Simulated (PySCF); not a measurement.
**NH₃: geometry relaxation**

System: NH₃, SMILES N.
Method: PBE/def2-TZVP, RKS (PySCF 2.14.0).

The geometry comes from this level: GFN2-xTB symmetrised.

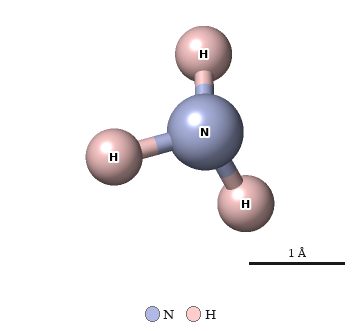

Fig. 1: The input geometry (ball-and-stick view, seen at a tilt). Bond lengths as drawn: H–N 1.01 Å.

## Results in brief

- outcome: converged
- total energy: −56.508056 hartree
- basis functions: 49
- HOMO: −5.99 eV
- LUMO: 0.20 eV
- zero-point energy: 0.033397 hartree
- dipole moment: 1.70 D
- wavenumbers, lowest and highest: 1022 and 3504 cm⁻¹
- hardware: 1 thread of Arm Neoverse V1, 24 GiB of memory available, shared host
- wall time: 26 s
- peak memory: 0.72 GiB

## Input (calc.py)
```python
from pyscf import gto, dft, symm
from pyscf.hessian import thermo
from pyscf.geomopt.geometric_solver import kernel as optimise

molecule = gto.M(
    atom='mol.xyz',
    basis='def2-tzvp',
    max_memory=1860,
    charge=0,
    verbose=3,
)

calc0 = dft.RKS(molecule)
calc0.xc = 'pbe'
calc0.conv_tol = 1e-10
calc0.grids.level = 4
converged, mol_eq = optimise(calc0, maxsteps=80)
print('converged:', converged)
print(mol_eq.tostring())

calc0.reset(mol_eq)
molecule = mol_eq
calc0.kernel()
energy = calc0.e_tot
print(f'total energy: {energy:.8f} hartree')
hess = calc0.Hessian().kernel()
modes = thermo.harmonic_analysis(molecule, hess)
thermo.dump_normal_mode(molecule, modes)
symm.geom.TOLERANCE = 1e-3  # for the symmetry number
th = thermo.thermo(calc0, modes['freq_au'], 298.15, 101325)
thermo.dump_thermo(molecule, th)
```

## File mol.xyz
```
4

N     -0.016100     0.057507     0.025560
H      0.543680    -0.485931     0.671050
H     -0.840045    -0.485913    -0.200594
H      0.520100     0.172703    -0.825648
```

Run as:
```bash
OMP_NUM_THREADS=1 python calc.py
```

## Log
```
#|     Arguments passed to driver run_optimizer():      |#
customengine              <pyscf.geomopt.geometric_solver.PySCFEngine object>
maxiter                   80
----------------------------------------------------------
Custom engine selected.
Bonds will be generated from interatomic distances less than 1.20 times sum of covalent radii
12 internal coordinates being used (instead of 12 Cartesians)
Internal coordinate system (atoms numbered from 1):
Distance 1-2
Distance 1-3
Distance 1-4
Angle 2-1-3
Angle 2-1-4
Angle 3-1-4
Translation-X 1-4
Translation-Y 1-4
Translation-Z 1-4
Rotation-A 1-4
Rotation-B 1-4
Rotation-C 1-4
<class 'geometric.internal.Distance'> : 3
<class 'geometric.internal.Angle'> : 3
<class 'geometric.internal.TranslationX'> : 1
<class 'geometric.internal.TranslationY'> : 1
<class 'geometric.internal.TranslationZ'> : 1
<class 'geometric.internal.RotationA'> : 1
<class 'geometric.internal.RotationB'> : 1
<class 'geometric.internal.RotationC'> : 1
> ===== Optimization Info: ====
> Job type: Energy minimization
> Maximum number of optimization cycles: 80
> Initial / maximum trust radius (Angstrom): 0.100 / 0.300
> Convergence Criteria:
> Will converge when all 5 criteria are reached:
>  |Delta-E| < 1.00e-06
>  RMS-Grad  < 3.00e-04
>  Max-Grad  < 4.50e-04
>  RMS-Disp  < 1.20e-03
>  Max-Disp  < 1.80e-03
> === End Optimization Info ===

Geometry optimization cycle 1
Cartesian coordinates (Angstrom)
 Atom        New coordinates             dX        dY        dZ
   N  -0.016100   0.057507   0.025560    0.000000  0.000000  0.000000
   H   0.543680  -0.485931   0.671050    0.000000  0.000000  0.000000
   H  -0.840045  -0.485913  -0.200594    0.000000  0.000000  0.000000
   H   0.520100   0.172703  -0.825648    0.000000  0.000000  0.000000

WARN: Mole.unit (angstrom) is changed to Bohr

converged SCF energy = -56.5078197938551
--------------- RKS_Scanner gradients ---------------
         x                y                z
0 N     0.0023539612    -0.0084070159    -0.0037369793
1 H    -0.0036912592     0.0041626336    -0.0036460215
2 H     0.0048824452     0.0041624054     0.0017549103
3 H    -0.0035450940     0.0000817037     0.0056278892
----------------------------------------------
cycle 1: E = -56.5078197939  dE = -56.5078  norm(grad) = 0.0149306
Step    0 : Gradient = 7.465e-03/9.497e-03 (rms/max) Energy = -56.5078197939
Hessian Eigenvalues: 5.00000e-02 5.00000e-02 5.00000e-02 ... 4.55418e-01 4.55418e-01 4.55418e-01

Geometry optimization cycle 2
Cartesian coordinates (Angstrom)
 Atom        New coordinates             dX        dY        dZ
   N  -0.018174   0.064917   0.028855   -0.002074  0.007410  0.003295
   H   0.546288  -0.489295   0.673180    0.002608 -0.003364  0.002130
   H  -0.843091  -0.489276  -0.202026   -0.003046 -0.003363 -0.001432
   H   0.522611   0.172031  -0.829633    0.002511 -0.000672 -0.003985
converged SCF energy = -56.5080207663645
--------------- RKS_Scanner gradients ---------------
         x                y                z
0 N     0.0007585896    -0.0027093266    -0.0012043919
1 H    -0.0004837148     0.0010111167     0.0000128283
2 H     0.0001973252     0.0010110956     0.0004418410
3 H    -0.0004721304     0.0006869596     0.0007494811
----------------------------------------------
cycle 2: E = -56.5080207664  dE = -0.000200973  norm(grad) = 0.00362436
Step    1 : Displace = 5.873e-03/8.367e-03 (rms/max) Trust = 1.000e-01 (=) Grad = 1.812e-03/3.060e-03 (rms/max) E (change) = -56.5080207664 (-2.010e-04) Quality = 1.219
Hessian Eigenvalues: 5.00000e-02 5.00000e-02 5.00000e-02 ... 4.55418e-01 4.55418e-01 4.73590e-01

Geometry optimization cycle 3
Cartesian coordinates (Angstrom)
 Atom        New coordinates             dX        dY        dZ
   N  -0.020318   0.072572   0.032260   -0.002144  0.007655  0.003405
   H   0.545827  -0.491294   0.670075   -0.000460 -0.002000 -0.003105
   H  -0.840090  -0.491275  -0.202951    0.003000 -0.001999 -0.000925
   H   0.522210   0.168385  -0.828994   -0.000401 -0.003646  0.000639
converged SCF energy = -56.508055508348
--------------- RKS_Scanner gradients ---------------
         x                y                z
0 N     0.0000667383    -0.0002384024    -0.0001061005
1 H     0.0000686346     0.0000369295     0.0001881332
2 H    -0.0001993390     0.0000369163     0.0000193428
3 H     0.0000640427     0.0001644402    -0.0001017326
----------------------------------------------
cycle 3: E = -56.5080555083  dE = -3.4742e-05  norm(grad) = 0.000443824
Step    2 : Displace = 5.393e-03/8.644e-03 (rms/max) Trust = 1.414e-01 (+) Grad = 2.219e-04/2.693e-04 (rms/max) E (change) = -56.5080555083 (-3.474e-05) Quality = 1.136
Hessian Eigenvalues: 5.00000e-02 5.00000e-02 5.00000e-02 ... 4.55418e-01 4.55418e-01 4.87885e-01

Geometry optimization cycle 4
Cartesian coordinates (Angstrom)
 Atom        New coordinates             dX        dY        dZ
   N  -0.020702   0.073942   0.032873   -0.000384  0.001370  0.000613
   H   0.545561  -0.491566   0.669216   -0.000266 -0.000272 -0.000859
   H  -0.839198  -0.491546  -0.203081    0.000892 -0.000271 -0.000130
   H   0.521964   0.167563  -0.828600   -0.000246 -0.000821  0.000394
converged SCF energy = -56.5080564649087
--------------- RKS_Scanner gradients ---------------
         x                y                z
0 N    -0.0000055010     0.0000196685     0.0000086377
1 H     0.0000165527    -0.0000134336     0.0000217155
2 H    -0.0000267746    -0.0000134716    -0.0000055645
3 H     0.0000157991     0.0000071282    -0.0000251698
----------------------------------------------
cycle 4: E = -56.5080564649  dE = -9.56561e-07  norm(grad) = 5.728e-05
```

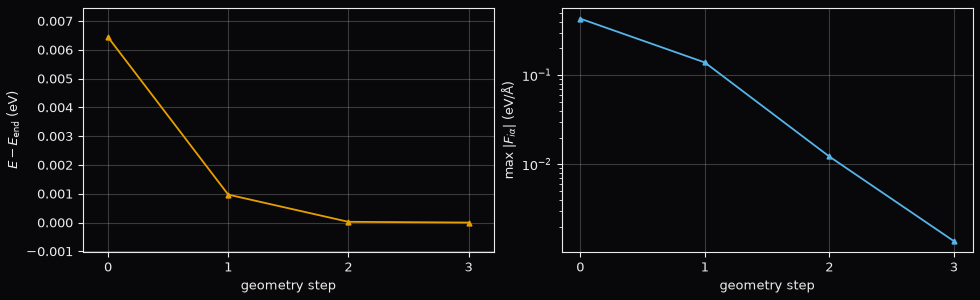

Fig. 2: Progress of the relaxation, step by step (steps are counted from 0).

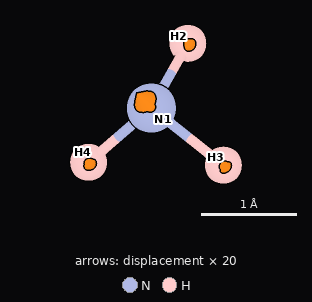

Fig. 3: The starting structure with the displacements as orange arrows, magnified 20 times (ball-and-stick view, seen at a tilt). The two geometries are laid on each other by the best rigid fit. The energy falls by 0.006 eV in 3 geometry steps. The largest force component goes from 0.43 to 0.0014 eV/Å. N1 moves most after the best rigid fit: 0.019 Å. Largest moves by element: N 0.019 Å, H 0.006 Å. Among the contacts that change: N1–H2 1.013 → 1.022 Å. (Atoms are counted from 1 in the order of the input.)

```
Step    3 : Displace = 1.125e-03/1.546e-03 (rms/max) Trust = 2.000e-01 (+) Grad = 2.864e-05/3.056e-05 (rms/max) E (change) = -56.5080564649 (-9.566e-07) Quality = 1.023
Hessian Eigenvalues: 5.00000e-02 5.00000e-02 5.00000e-02 ... 4.55418e-01 4.55418e-01 4.87885e-01
Converged! =D

converged: True
N          -0.02070221        0.07394238        0.03287333
H           0.54556132       -0.49156642        0.66921643
H          -0.83919845       -0.49154553       -0.20308127
H           0.52196414        0.16756312       -0.82859980
converged SCF energy = -56.5080564649087
total energy: -56.50805646 hartree
Mode                                 0                   1                   2
Irrep
Freq [cm^-1]                     1021.5349           1625.9599           1625.9607
Reduced mass [au]                   1.1817              1.0661              1.0661
Force const [Dyne/A]                0.7265              1.6606              1.6606
Char temp [K]                    1469.7612           2339.3943           2339.3955
Normal mode                   x     y     z       x     y     z       x     y     z
       0   N                -0.03  0.09  0.04    0.05  0.03 -0.03   -0.04  0.01 -0.05
       1   H                 0.03 -0.39 -0.35   -0.61 -0.31  0.26    0.05 -0.16 -0.24
       2   H                 0.31 -0.39 -0.18    0.16 -0.33  0.32   -0.10 -0.13  0.60
       3   H                 0.03 -0.52 -0.05   -0.25  0.26 -0.17    0.57  0.12  0.36
Mode                                 3                   4                   5
Irrep
Freq [cm^-1]                     3378.9546           3503.5949           3503.6035
Reduced mass [au]                   1.0263              1.0887              1.0887
Force const [Dyne/A]                6.9036              7.8739              7.8740
Char temp [K]                    4861.5634           5040.8930           5040.9054
Normal mode                   x     y     z       x     y     z       x     y     z
       0   N                -0.01  0.03  0.01   -0.05 -0.03  0.04    0.05 -0.01  0.06
       1   H                 0.31 -0.28  0.39   -0.11  0.08 -0.10   -0.42  0.42 -0.48
       2   H                -0.48 -0.28 -0.11    0.47  0.31  0.15   -0.42 -0.29 -0.10
       3   H                 0.30  0.10 -0.47    0.39  0.08 -0.63    0.15  0.02 -0.19
temperature 298.1500 [K]
pressure 101325.00 [Pa]
Rotational constants [GHz] 292.23011 292.22995 187.18505
Symmetry number 3
Zero-point energy (ZPE) 0.03340 [Eh]   87683.931 [J/mol]
                           tot       elec      trans        rot        vib
Entropy [J/mol/K]       192.591      0.000    144.104     48.071      0.416
Cv [J/mol/K]             26.827      0.000     12.472     12.472      1.883
Cp [J/mol/K]             35.141      0.000     20.786     12.472      1.883
Internal energy [J/mol]                      3718.434   3718.434  87788.150
Internal energy [Eh]   -56.47179  -56.50806
Enthalpy [J/mol]                             6197.391   3718.434  87788.150
Enthalpy [Eh]          -56.47084
Gibbs free energy [J/mol]                  -36767.068 -10613.961  87664.005
Gibbs free energy [Eh] -56.49271
```

## Trajectory as extended XYZ (Å, eV, eV/Å), 4 frames, from step=0 to step=3
```
4
Properties=species:S:1:pos:R:3:forces:R:3 step=0 energy=-1537.65611
N    -0.0161    0.0575    0.0256   -0.1210   0.4323   0.1922
H     0.5437   -0.4859    0.6711    0.1898  -0.2141   0.1875
H    -0.8400   -0.4859   -0.2006   -0.2511  -0.2140  -0.0902
H     0.5201    0.1727   -0.8256    0.1823  -0.0042  -0.2894
4
Properties=species:S:1:pos:R:3:forces:R:3 step=1 energy=-1537.66158
N    -0.0182    0.0649    0.0289   -0.0390   0.1393   0.0619
H     0.5463   -0.4893    0.6732    0.0249  -0.0520  -0.0007
H    -0.8431   -0.4893   -0.2020   -0.0101  -0.0520  -0.0227
H     0.5226    0.1720   -0.8296    0.0243  -0.0353  -0.0385
4
Properties=species:S:1:pos:R:3:forces:R:3 step=2 energy=-1537.66252
N    -0.0203    0.0726    0.0323   -0.0034   0.0123   0.0055
H     0.5458   -0.4913    0.6701   -0.0035  -0.0019  -0.0097
H    -0.8401   -0.4913   -0.2030    0.0103  -0.0019  -0.0010
H     0.5222    0.1684   -0.8290   -0.0033  -0.0085   0.0052
4
Properties=species:S:1:pos:R:3:forces:R:3 step=3 energy=-1537.66255
N    -0.0207    0.0739    0.0329    0.0003  -0.0010  -0.0004
H     0.5456   -0.4916    0.6692   -0.0009   0.0007  -0.0011
H    -0.8392   -0.4915   -0.2031    0.0014   0.0007   0.0003
H     0.5220    0.1676   -0.8286   -0.0008  -0.0004   0.0013
```

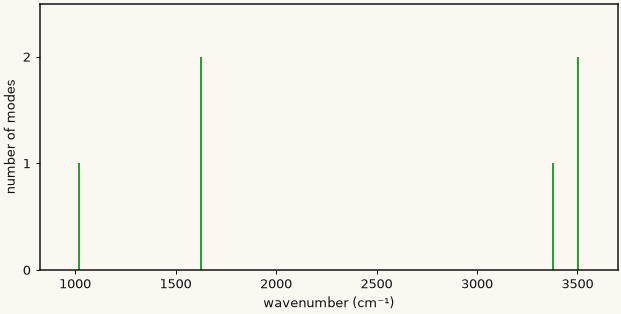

Fig. 4: Harmonic vibrational wavenumbers from the force constants; neighbouring modes closer than 11 cm⁻¹ are counted in one stick. 6 modes from 1022 to 3504 cm⁻¹, none imaginary.

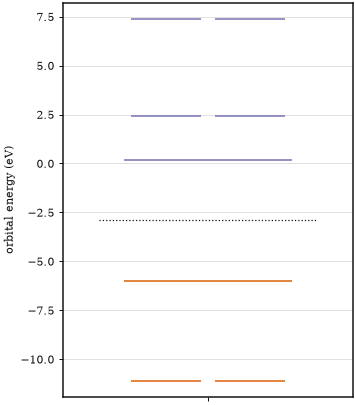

Fig. 5: Orbital energies near the frontier; the dotted line parts filled from empty levels, and levels within 0.02 eV of each other stand side by side. Highest filled −5.99 eV, lowest empty 0.20 eV, 6.19 eV apart.
